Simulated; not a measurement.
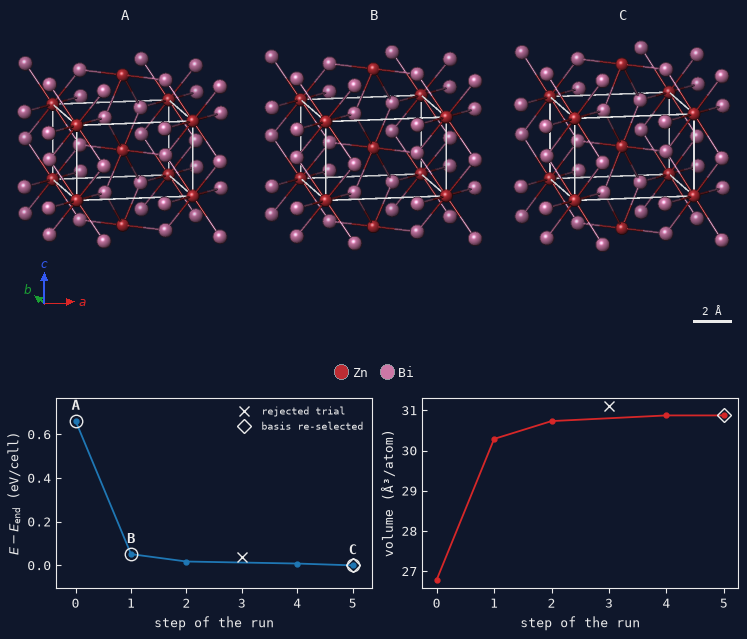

Frames of a relaxation of a crystal of ZnBi₂ (built on the rutile_136 type) (coarse preliminary run), marked on the history of the run. A ball-and-stick model of the cell of the calculation, seen slightly off an axis.

Case: rutile type (P4_2/mnm, No. 136).

Method: DFT PBE, scalar-relativistic, plane waves, PAW. (plane-wave cutoff 420 eV; k-point mesh 4 × 4 × 4; occupations gaussian; smearing width 0.1 eV; no spin polarisation; cell and atoms relaxed; force threshold 0.04 eV/Å; at most 70 steps)

### What happens along the run?

The energy falls by 0.662 eV per cell of the calculation in 3 accepted moves (5 points after the start). The largest force component goes from 0.4 to 0.0097 eV/Å. Pressure: 8.58 GPa at the start and 0.01 GPa at the end. The line search rejected the trial step at point 3 of the run, counted from 0. At 1 point the geometry stayed and the basis and grid were re-selected for the new cell (energy shift of 8.2 meV per cell of the calculation at most each time). No atom moves by more than 0.005 Å relative to the cell. The drawn cell changes as follows: a = b 6.296 → 6.466 Å (+2.7 %), c 4.055 → 4.431 Å (+9.3 %); the volume changes by +15.3 %. Among the contacts that change: Bi–Zn 2.664 → 2.838 Å, Bi–Zn 2.724 → 2.799 Å. Bond angles that change, for instance: Zn–Bi–Zn 99.1° → 102.7°, Bi–Zn–Bi 99.1° → 102.7°, Bi–Zn–Bi 80.9° → 77.3°. The space group stays P4_2/mnm (No. 136). Cost: 67 s on 1 thread of Arm Neoverse V2, on a shared host, peak memory 0.47 GiB. Energy changes below include the shifts from bases selected anew. From step 0 to 1: Bi atoms move most (0.05 Å), volume +13.1 %, energy −0.610 eV per cell of the calculation. From step 1 to 5: Bi atoms move most (0.05 Å), volume +1.9 %, energy −51.5 meV per cell of the calculation.

```json
{"step": "0", "E − E(0), meV/atom": "0.00", "largest force component, eV/Å": "0.3979", "pressure, GPa": "8.58", "volume, Å³/atom": "26.788", "note": ""}
{"step": "1", "E − E(0), meV/atom": "-101.72", "largest force component, eV/Å": "0.0239", "pressure, GPa": "0.82", "volume, Å³/atom": "30.290", "note": ""}
{"step": "2", "E − E(0), meV/atom": "-107.37", "largest force component, eV/Å": "0.0158", "pressure, GPa": "0.20", "volume, Å³/atom": "30.734", "note": ""}
{"step": "3", "E − E(0), meV/atom": "-104.02", "largest force component, eV/Å": "0.0730", "pressure, GPa": "-0.36", "volume, Å³/atom": "31.098", "note": "rejected"}
{"step": "4", "E − E(0), meV/atom": "-108.92", "largest force component, eV/Å": "0.0095", "pressure, GPa": "-0.01", "volume, Å³/atom": "30.874", "note": ""}
{"step": "5", "E − E(0), meV/atom": "-110.30", "largest force component, eV/Å": "0.0097", "pressure, GPa": "0.01", "volume, Å³/atom": "30.874", "note": "same geometry, new basis"}
```

Limits of the set-up: the k-point mesh may be coarse for a cell with partly filled bands.
